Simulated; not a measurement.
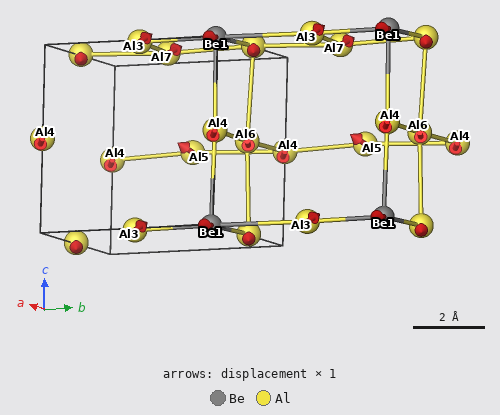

A relaxation of crystalline BeAl6 (a generated structure, set up in P1) (coarse preliminary run). The starting structure is drawn; red arrows show the displacements (the part carried along by the change of the cell is left out), at their true length.

A ball-and-stick model of the cell of the calculation, repeated 1 × 2 × 1 with one cell outlined, seen from a free direction.

All numbers below come from an electronic-structure code, DFT PBE, scalar-relativistic, plane waves, PAW.

Input
```yaml
crystal:
  lattice:
    - [5.1418935642, 0.015701477, 0.0296104023]
    - [0.015701477, 5.312195141, 0.0725419033]
    - [0.0296104023, 0.0725419033, 5.3658440449]
  atoms:
    - { symbol: Be, position: [-0.0157234652, -0.0161425275, -0.0025538466] }
    - { symbol: Al, position: [0.5045255814, 0.0070199872, 0.0044070492] }
    - { symbol: Al, position: [-0.0265091095, 0.5380090837, -0.0058659512] }
    - { symbol: Al, position: [1.0057581261, 0.0012115773, 0.5000500897] }
    - { symbol: Al, position: [1.0293538877, 0.4754298031, 0.516032197] }
    - { symbol: Al, position: [0.5061489617, -0.014756467, 0.499269674] }
    - { symbol: Al, position: [0.4964460178, 0.5092285432, -0.011339212] }
basis:
  ecutwfc: 420
kpoints:
  mp_grid: { grid: [4, 4, 4] }
hamiltonian:
  xc: pbe
scf:
  occupations: { method: gaussian, width: 0.2 }
  lower_state_search: "off"
output:
  forces: true
  stress: true
  eigenvalues: true
relax:
  adjacent_minimum: "off"
  f_tol: 0.025
  max_steps: 60
  cell: { stress_tol: 0.25 }
```

Command:
```bash
dft run input.yaml --threads 1 --pin off --max-ram 2048MiB --backend cpu --events-out ev --progress --plain --runs-dir out
```

Q: What happened in the run?

A: After 17 accepted moves (21 points after the start) the energy has fallen by 3.356 eV per cell of the calculation. The largest force component goes from 1.1 to 0.0072 eV/Å. Pressure: −0.44 GPa at the start and 0.02 GPa at the end. The line search rejected the trial steps at points 12, 17, 19 of the run, counted from 0. At 1 point the geometry stayed and the basis and grid were re-selected for the new cell (energy shift of 0.1 meV per cell of the calculation at most each time). Be1 moves most relative to the cell: 0.99 Å roughly along +a. By element the largest moves are Be 0.99 Å, Al 0.93 Å. Cell: a 5.142 → 5.447 Å (+5.9 %), b 5.313 → 4.975 Å (−6.3 %), c 5.366 → 4.464 Å (−16.8 %), α 88.4° → 77.2°, β 89.4° → 89.5°, γ 89.7° → 93.8°. Volume −19.7 %. Some distances before and after: Be1–Al6 3.823 → 2.529 Å, Be1–Al5 3.630 → 2.393 Å, Be1–Al6 (another image) 3.766 → 2.633 Å, Al5–Al7 3.692 → 2.676 Å. Bond angles that change, for instance: Al2–Al6–Al2 175.1° → 109.8°, Al7–Al2–Al7 175.9° → 116.6°, Al5–Al3–Al5 161.4° → 110.5°. The space group stays P1 (No. 1).

The PBE cell relaxation behind this (7 atoms in its input) took 3.1 min of wall time on one thread of Intel Xeon Platinum 8488C (Sapphire Rapids), with a peak memory of 0.44 GiB. The host was shared with other jobs. The program was a development build.
